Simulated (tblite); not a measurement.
# C₅H₁₆NPSi: geometry relaxation (part 2 of 4)

The same run, continued: C₅H₁₆NPSi; GFN2-xTB geometry optimisation, gas phase (tblite 0.8.0). It belongs to a series of runs on one base structure; here: H on N replaced by tBu.

Geometry of the input (Å):
```
C  0.8565  -1.5021  0.3158
N  0.3926  -0.1599  0.6423
Si 1.6253  0.9647  0.0475
P  3.4055  -0.0032  -0.7989
C  -0.9552  0.1166  0.2694
C  -1.9332  -0.8363  0.9308
C  -1.2004  -0.0891  -1.2416
C  -1.3907  1.5203  0.6836
H  0.3443  -2.2873  0.9290
H  1.9290  -1.5155  0.5701
H  0.7514  -1.7263  -0.7694
H  0.9801  1.6757  -1.1015
H  1.9683  1.9971  1.0571
H  4.4422  1.0175  -0.9539
H  3.8484  -1.1458  -0.0377
H  -1.8661  -0.7107  2.0594
H  -1.7849  -1.8750  0.6078
H  -2.9449  -0.5236  0.5726
H  -1.0926  -1.1687  -1.4389
H  -2.2830  0.1546  -1.4133
H  -0.5625  0.5524  -1.8579
H  -0.7268  1.9214  1.4852
H  -1.3918  2.2257  -0.1734
H  -2.4233  1.4174  1.1239
```

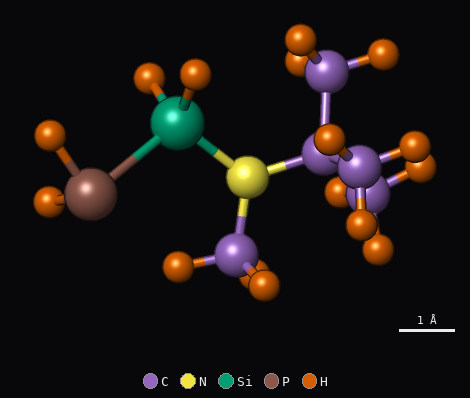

Fig. 1: The geometry at step 51 of the log (ball-and-stick view, seen at a tilt).

Trajectory as extended XYZ, continued
```
24
Properties=species:S:1:pos:R:3:forces:R:3 step=30 energy=-709.16892
C     0.8329   -1.6088    0.3622   -0.0330   0.0340  -0.0340
N     0.4219   -0.2172    0.3145    0.0250   0.0360  -0.0220
Si    1.5996    0.9903   -0.0136    0.1950  -0.1400  -0.0480
P     3.3794   -0.0310   -0.9460   -0.0900   0.0520   0.0540
C    -1.0017    0.0707    0.1279    0.0070  -0.0180   0.0010
C    -1.8635   -0.8658    0.9841   -0.0030  -0.0070   0.0030
C    -1.4015   -0.0720   -1.3506    0.0060   0.0150   0.0460
C    -1.2761    1.5022    0.6115   -0.0100  -0.0690  -0.0250
H     0.2411   -2.1646    1.0874    0.0250   0.0010   0.0090
H     1.8726   -1.6693    0.6842   -0.0400   0.0530  -0.0510
H     0.7571   -2.0998   -0.6130   -0.0570  -0.0180  -0.0160
H     1.1740    1.9807   -1.0080    0.0620   0.0200  -0.0230
H     1.9902    1.6847    1.2296   -0.0450   0.0120  -0.0140
H     4.1805    1.0868   -0.8547    0.0240   0.0130  -0.0190
H     3.8750   -0.5512    0.2318    0.0470   0.0380   0.0180
H    -1.5668   -0.7811    2.0269   -0.0240  -0.0340   0.0190
H    -1.7794   -1.9029    0.6712   -0.0420   0.0290  -0.0350
H    -2.9070   -0.5753    0.8953   -0.0110  -0.0090   0.0090
H    -1.2892   -1.1007   -1.6899   -0.0100   0.0410   0.0760
H    -2.4387    0.2279   -1.4862    0.0190  -0.0340   0.0060
H    -0.7741    0.5604   -1.9760    0.0010  -0.0080   0.0710
H    -0.7036    1.6910    1.5155   -0.0840   0.0180  -0.0110
H    -1.0011    2.2432   -0.1323    0.0200  -0.0540   0.0180
H    -2.3335    1.6217    0.8362    0.0190   0.0310  -0.0290
24
Properties=species:S:1:pos:R:3:forces:R:3 step=34 energy=-709.18610
C     0.8344   -1.6109    0.3501   -0.0670  -0.0400  -0.0050
N     0.4280   -0.2195    0.2802   -0.0140  -0.0310   0.0910
Si    1.6267    0.9787   -0.0062   -0.1490   0.0970   0.0510
P     3.4039   -0.0306   -0.9162    0.1260  -0.0310  -0.0060
C    -1.0017    0.0690    0.1284   -0.0170   0.0080   0.0300
C    -1.8647   -0.8663    0.9885   -0.0430  -0.0150   0.0020
C    -1.4216   -0.0716   -1.3418   -0.0140  -0.0350  -0.0080
C    -1.2766    1.5012    0.6020    0.0120   0.0490   0.0260
H     0.2700   -2.1583    1.1042   -0.0370   0.0650   0.0490
H     1.8834   -1.6678    0.6455   -0.0570   0.0360  -0.1300
H     0.7150   -2.1292   -0.6073    0.0120   0.0290  -0.0180
H     1.1842    1.9711   -1.0027    0.1490  -0.0480   0.0480
H     1.9769    1.6769    1.2549   -0.0330  -0.0280  -0.1070
H     4.1937    1.1039   -0.8929   -0.0340  -0.0490   0.0090
H     3.9470   -0.5101    0.2631   -0.0100   0.0890  -0.0290
H    -1.5624   -0.8200    2.0331    0.0460  -0.0240  -0.0530
H    -1.8250   -1.8944    0.6410    0.0730  -0.0240   0.0070
H    -2.9048   -0.5553    0.9266    0.0000   0.0620  -0.0090
H    -1.3164   -1.0976   -1.6814    0.0580  -0.0830   0.0320
H    -2.4619    0.2141   -1.4708   -0.0200   0.0590   0.0260
H    -0.8003    0.5583   -1.9724    0.0040   0.0360   0.0270
H    -0.7541    1.6882    1.5353   -0.0290  -0.0250   0.0250
H    -0.9441    2.2374   -0.1222    0.0130  -0.0510  -0.0120
H    -2.3414    1.6524    0.7687    0.0320  -0.0470  -0.0450
24
Properties=species:S:1:pos:R:3:forces:R:3 step=38 energy=-709.20701
C     0.8128   -1.6228    0.3336    0.0570   0.0460   0.0280
N     0.4228   -0.2303    0.2458   -0.1090   0.0230   0.0640
Si    1.6333    0.9649   -0.0007   -0.0080  -0.1590  -0.0430
P     3.4488   -0.0331   -0.8808   -0.1310  -0.0450  -0.0200
C    -1.0092    0.0639    0.1303   -0.0400  -0.0020  -0.0180
C    -1.8691   -0.8728    0.9953    0.0660   0.0150  -0.0460
C    -1.4536   -0.0772   -1.3323    0.0260   0.0060  -0.0100
C    -1.2686    1.5009    0.5905   -0.0020  -0.0950   0.0090
H     0.2863   -2.1247    1.1443   -0.0140  -0.0390  -0.0150
H     1.8745   -1.6619    0.5665    0.0800  -0.0720  -0.0350
H     0.6600   -2.1761   -0.5985   -0.1270   0.0530  -0.0020
H     1.2626    1.9778   -0.9898    0.0240   0.0550  -0.1030
H     1.9504    1.6438    1.2642    0.0290   0.0640   0.0830
H     4.1892    1.1256   -0.9337    0.0170   0.0680  -0.0060
H     4.0261   -0.4078    0.3115    0.0160   0.0090   0.0950
H    -1.5313   -0.8783    2.0280    0.0480   0.0340   0.0160
H    -1.8599   -1.8891    0.6109    0.0140  -0.0060   0.0070
H    -2.8987   -0.5241    0.9782    0.0060   0.0060  -0.0060
H    -1.3426   -1.1061   -1.6669    0.0220   0.0290  -0.0200
H    -2.4955    0.2135   -1.4502    0.0300  -0.0170   0.0310
H    -0.8383    0.5657   -1.9563   -0.0060  -0.0340  -0.0480
H    -0.8258    1.6690    1.5643    0.0550   0.0030   0.0830
H    -0.8514    2.2114   -0.1092    0.0480   0.0780  -0.0300
H    -2.3345    1.6877    0.6630   -0.1000  -0.0240  -0.0160
24
Properties=species:S:1:pos:R:3:forces:R:3 step=43 energy=-709.22014
C     0.8116   -1.6182    0.3315   -0.0490  -0.0460  -0.0250
N     0.4155   -0.2261    0.2726    0.1020   0.0130   0.0120
Si    1.6348    0.9527    0.0024   -0.0570   0.2170   0.0360
P     3.4480   -0.0402   -0.8615    0.1110  -0.0490  -0.0100
C    -1.0127    0.0643    0.1341    0.1050   0.0260   0.0420
C    -1.8692   -0.8734    0.9933    0.0230   0.0120   0.0050
C    -1.4496   -0.0790   -1.3277    0.0300  -0.0140  -0.0060
C    -1.2757    1.4988    0.5943    0.0110   0.0190  -0.0080
H     0.3014   -2.1302    1.1465    0.0490  -0.0320   0.0550
H     1.8862   -1.6769    0.5164   -0.1030  -0.0210  -0.0360
H     0.6029   -2.1522   -0.5999   -0.0430  -0.0050  -0.0450
H     1.2947    1.9657   -1.0122    0.0120  -0.0520   0.0090
H     1.9426    1.6586    1.2654   -0.0090  -0.0150  -0.0450
H     4.1881    1.1239   -0.9487   -0.0760  -0.0250  -0.0060
H     4.0525   -0.3853    0.3308   -0.0450   0.0170   0.0380
H    -1.5230   -0.8850    2.0229    0.0260   0.0260   0.0310
H    -1.8667   -1.8866    0.6031    0.0070  -0.0320   0.0030
H    -2.8936   -0.5133    0.9809   -0.0560  -0.0290   0.0270
H    -1.3335   -1.1061   -1.6590    0.0000  -0.0550  -0.0400
H    -2.4923    0.2049   -1.4346   -0.0320  -0.0020  -0.0330
H    -0.8421    0.5582   -1.9623    0.0260   0.0440  -0.0290
H    -0.8484    1.6708    1.5773   -0.0220  -0.0480   0.0190
H    -0.8378    2.2101   -0.0948    0.0130   0.0420  -0.0160
H    -2.3452    1.6843    0.6372   -0.0250   0.0080   0.0210
24
Properties=species:S:1:pos:R:3:forces:R:3 step=47 energy=-709.23356
C     0.7920   -1.6250    0.3200   -0.0180   0.0140  -0.0250
N     0.4238   -0.2230    0.2886   -0.0480   0.0010  -0.0590
Si    1.6375    0.9623    0.0027    0.0550  -0.1240  -0.0050
P     3.4667   -0.0535   -0.8237   -0.0240  -0.0180   0.0400
C    -1.0041    0.0653    0.1377   -0.0470   0.0020  -0.0430
C    -1.8622   -0.8748    0.9978    0.0130   0.0070   0.0090
C    -1.4485   -0.0824   -1.3253    0.0090  -0.0140  -0.0220
C    -1.2775    1.4989    0.5914    0.0250   0.0130   0.0130
H     0.3304   -2.1324    1.1692    0.0320   0.0250  -0.0130
H     1.8729   -1.7060    0.4348   -0.0150  -0.0200  -0.0560
H     0.5070   -2.1433   -0.5996   -0.0120  -0.0350  -0.0040
H     1.3627    1.9610   -1.0392   -0.0920   0.0090  -0.0220
H     1.9271    1.6577    1.2657    0.0080   0.0810   0.0390
H     4.1593    1.1296   -0.9765    0.0040  -0.0100  -0.0030
H     4.0818   -0.3164    0.3832   -0.0340   0.0200   0.0350
H    -1.4914   -0.8987    2.0197   -0.0280   0.0000   0.0000
H    -1.8780   -1.8850    0.5942    0.0350   0.0360   0.0460
H    -2.8876   -0.5092    1.0110    0.0520  -0.0200   0.0190
H    -1.3344   -1.1102   -1.6609    0.0210  -0.0040  -0.0090
H    -2.4976    0.1920   -1.4212    0.0570  -0.0060  -0.0210
H    -0.8550    0.5588   -1.9727    0.0040   0.0090   0.0440
H    -0.8966    1.6516    1.5968   -0.0320  -0.0040   0.0130
H    -0.7913    2.2084   -0.0688   -0.0410   0.0280   0.0120
H    -2.3487    1.6941    0.5828    0.0750   0.0100   0.0140
24
Properties=species:S:1:pos:R:3:forces:R:3 step=51 energy=-709.24262
C     0.7772   -1.6289    0.3034    0.0480  -0.0390  -0.0250
N     0.4251   -0.2238    0.2855    0.0240  -0.0370  -0.0600
Si    1.6504    0.9532    0.0156   -0.0770   0.0660   0.0030
P     3.4812   -0.0718   -0.7853    0.0010   0.0450   0.0180
C    -1.0007    0.0692    0.1327    0.0140  -0.0060   0.0380
C    -1.8536   -0.8682    1.0003   -0.0030  -0.0120   0.0320
C    -1.4456   -0.0891   -1.3286   -0.0100   0.0340   0.0200
C    -1.2728    1.5020    0.5905   -0.0370   0.0030   0.0010
H     0.3691   -2.1324    1.1828   -0.0360   0.0330  -0.0460
H     1.8611   -1.7291    0.3548    0.0300   0.0170  -0.0610
H     0.4374   -2.1432   -0.6004   -0.0310  -0.0430   0.0500
H     1.3610    1.9340   -1.0503   -0.0290  -0.0500   0.0670
H     1.9191    1.6863    1.2739   -0.0150  -0.0290  -0.1030
H     4.1464    1.1205   -0.9995    0.0030  -0.0630   0.0090
H     4.1072   -0.2651    0.4282   -0.0130   0.0100   0.0480
H    -1.4754   -0.9059    2.0178    0.0350   0.0280   0.0330
H    -1.8809   -1.8747    0.5940    0.0360  -0.0330   0.0030
H    -2.8753   -0.5005    1.0354   -0.0240   0.0260  -0.0190
H    -1.3310   -1.1166   -1.6669    0.0480   0.0370   0.0170
H    -2.4942    0.1799   -1.4155   -0.0510   0.0000  -0.0420
H    -0.8666    0.5611   -1.9779    0.0610   0.0030   0.0130
H    -0.9428    1.6364    1.6171    0.0540   0.0150  -0.0520
H    -0.7690    2.2219   -0.0451    0.0270  -0.0140   0.0530
H    -2.3390    1.7045    0.5455   -0.0540   0.0100   0.0010
24
Properties=species:S:1:pos:R:3:forces:R:3 step=56 energy=-709.25757
C     0.7624   -1.6430    0.2717   -0.0100   0.0050   0.0080
N     0.4260   -0.2349    0.2516   -0.0140   0.0140   0.0220
Si    1.6408    0.9509    0.0117    0.0290  -0.0320  -0.0260
P     3.4859   -0.0879   -0.7312   -0.0520  -0.0240   0.0230
C    -0.9998    0.0709    0.1324   -0.0330  -0.0040  -0.0210
C    -1.8372   -0.8662    1.0165   -0.0010  -0.0010  -0.0180
C    -1.4392   -0.0851   -1.3308   -0.0130   0.0190   0.0000
C    -1.2727    1.5033    0.5932    0.0060  -0.0190   0.0350
H     0.3939   -2.1173    1.1828    0.0540  -0.0260   0.0290
H     1.8465   -1.7577    0.2459   -0.0190  -0.0020  -0.0250
H     0.3453   -2.1701   -0.5896    0.0110  -0.0280  -0.0200
H     1.3561    1.9160   -1.0578   -0.0450   0.0480  -0.0630
H     1.9059    1.7121    1.2468   -0.0250  -0.0050   0.0120
H     4.1230    1.1005   -1.0128    0.0740   0.0000   0.0320
H     4.0898   -0.2009    0.5039    0.0210   0.0270   0.0080
H    -1.4452   -0.8927    2.0312    0.0020   0.0380  -0.0280
H    -1.8518   -1.8763    0.6161   -0.0220   0.0000   0.0270
H    -2.8622   -0.5051    1.0586    0.0150  -0.0130  -0.0190
H    -1.2991   -1.1088   -1.6719   -0.0010   0.0360   0.0170
H    -2.4910    0.1690   -1.4390    0.0190   0.0070  -0.0130
H    -0.8459    0.5710   -1.9634   -0.0330   0.0030   0.0120
H    -0.9626    1.6211    1.6263    0.0220   0.0200   0.0400
H    -0.7440    2.2340   -0.0071    0.0180  -0.0410  -0.0450
H    -2.3366    1.7170    0.5230   -0.0030  -0.0220   0.0130
24
Properties=species:S:1:pos:R:3:forces:R:3 step=60 energy=-709.26283
C     0.7560   -1.6462    0.2597    0.0160  -0.0060   0.0070
N     0.4248   -0.2360    0.2531   -0.0060  -0.0130  -0.0070
Si    1.6353    0.9533    0.0026   -0.0350   0.0180  -0.0210
P     3.4787   -0.1001   -0.7110    0.0640   0.0610  -0.0450
C    -1.0011    0.0729    0.1351    0.0050  -0.0100   0.0150
C    -1.8333   -0.8653    1.0179   -0.0250  -0.0050   0.0170
C    -1.4324   -0.0784   -1.3293    0.0040   0.0020  -0.0040
C    -1.2743    1.5024    0.6041    0.0210  -0.0020  -0.0160
H     0.4182   -2.1222    1.1827    0.0260  -0.0130   0.0000
H     1.8377   -1.7666    0.1996    0.0190   0.0180  -0.0060
H     0.3185   -2.1752   -0.5919   -0.0140   0.0170   0.0280
H     1.3347    1.9102   -1.0769    0.0080  -0.0090  -0.0120
H     1.8935    1.7299    1.2313   -0.0310  -0.0190  -0.0140
H     4.1365    1.0779   -1.0015    0.0060  -0.0330  -0.0060
H     4.0808   -0.1838    0.5242    0.0110  -0.0280   0.0770
H    -1.4425   -0.8710    2.0325   -0.0060   0.0030   0.0100
H    -1.8417   -1.8810    0.6340    0.0060  -0.0080   0.0000
H    -2.8597   -0.5119    1.0509   -0.0400   0.0010  -0.0030
H    -1.2784   -1.0998   -1.6665   -0.0200  -0.0140  -0.0180
H    -2.4832    0.1673   -1.4541   -0.0110   0.0210   0.0210
H    -0.8349    0.5786   -1.9546   -0.0170   0.0430  -0.0170
H    -0.9566    1.6270    1.6361   -0.0080  -0.0130  -0.0290
H    -0.7475    2.2275   -0.0057   -0.0170  -0.0090  -0.0090
H    -2.3407    1.7102    0.5357    0.0460  -0.0010   0.0320
24
Properties=species:S:1:pos:R:3:forces:R:3 step=64 energy=-709.26599
C     0.7569   -1.6489    0.2561    0.0230  -0.0020   0.0030
N     0.4235   -0.2393    0.2518    0.0120   0.0000   0.0060
Si    1.6281    0.9555   -0.0093    0.0430  -0.0380   0.0020
P     3.4891   -0.0952   -0.6994   -0.0130  -0.0420   0.0420
C    -1.0022    0.0705    0.1372   -0.0050  -0.0060  -0.0240
C    -1.8371   -0.8659    1.0205    0.0040   0.0050  -0.0070
C    -1.4323   -0.0739   -1.3288   -0.0200  -0.0020  -0.0080
C    -1.2705    1.4998    0.6062   -0.0060  -0.0020  -0.0060
H     0.4381   -2.1276    1.1852    0.0140   0.0160  -0.0050
H     1.8381   -1.7650    0.1768    0.0080   0.0070  -0.0120
H     0.3037   -2.1784   -0.5866   -0.0010   0.0040   0.0220
H     1.3269    1.9102   -1.0914    0.0210  -0.0270  -0.0060
H     1.8789    1.7287    1.2227   -0.0290   0.0010  -0.0190
H     4.1525    1.0729   -1.0020    0.0310   0.0340   0.0370
H     4.0802   -0.1850    0.5477   -0.0360   0.0320  -0.0460
H    -1.4435   -0.8625    2.0344   -0.0410  -0.0160   0.0040
H    -1.8407   -1.8841    0.6414    0.0060   0.0100   0.0130
H    -2.8660   -0.5148    1.0478    0.0140  -0.0120   0.0060
H    -1.2769   -1.0955   -1.6673   -0.0170   0.0220  -0.0360
H    -2.4837    0.1711   -1.4544   -0.0050   0.0070   0.0320
H    -0.8382    0.5906   -1.9518   -0.0220  -0.0110   0.0100
H    -0.9544    1.6279    1.6373    0.0380  -0.0150  -0.0130
H    -0.7467    2.2207   -0.0098   -0.0070   0.0210   0.0020
H    -2.3356    1.7079    0.5438   -0.0130   0.0130   0.0040
24
Properties=species:S:1:pos:R:3:forces:R:3 step=68 energy=-709.27028
C     0.7611   -1.6538    0.2494   -0.0190  -0.0050  -0.0100
N     0.4243   -0.2456    0.2476   -0.0160   0.0140  -0.0170
Si    1.6266    0.9476   -0.0286    0.0070   0.0070   0.0310
P     3.5013   -0.1032   -0.6783    0.0120   0.0540  -0.0060
C    -1.0022    0.0658    0.1335   -0.0170   0.0240   0.0210
C    -1.8375   -0.8653    1.0244    0.0160  -0.0170  -0.0030
C    -1.4359   -0.0674   -1.3326   -0.0200   0.0040   0.0270
C    -1.2644    1.4956    0.6057   -0.0100   0.0290   0.0230
H     0.4733   -2.1280    1.1911    0.0310   0.0220   0.0080
H     1.8404   -1.7666    0.1302   -0.0520  -0.0210  -0.0010
H     0.2716   -2.1850   -0.5710    0.0360  -0.0240  -0.0020
H     1.3289    1.8982   -1.1149    0.0270  -0.0350  -0.0280
H     1.8454    1.7315    1.2016    0.0110   0.0170  -0.0120
H     4.1745    1.0629   -0.9804   -0.0270  -0.0050   0.0110
H     4.0618   -0.1554    0.5802    0.0010  -0.0270   0.0350
H    -1.4522   -0.8504    2.0416   -0.0020   0.0060  -0.0100
H    -1.8293   -1.8885    0.6613   -0.0030  -0.0140  -0.0210
H    -2.8712   -0.5266    1.0490    0.0410   0.0090  -0.0390
H    -1.2791   -1.0831   -1.6876   -0.0210   0.0240  -0.0200
H    -2.4877    0.1801   -1.4475   -0.0200  -0.0150   0.0160
H    -0.8482    0.6099   -1.9481   -0.0120  -0.0270   0.0070
H    -0.9366    1.6167    1.6338    0.0450   0.0060  -0.0070
H    -0.7468    2.2199   -0.0126   -0.0080  -0.0070   0.0110
H    -2.3297    1.7104    0.5601    0.0000  -0.0200  -0.0140
```

Time and hardware: the GFN2-xTB geometry optimisation behind this (24 atoms in its input) needed 1.2 s of wall time on one thread of Arm Neoverse V2, with a peak memory of 0.18 GiB. The host was shared, so the time is rough.
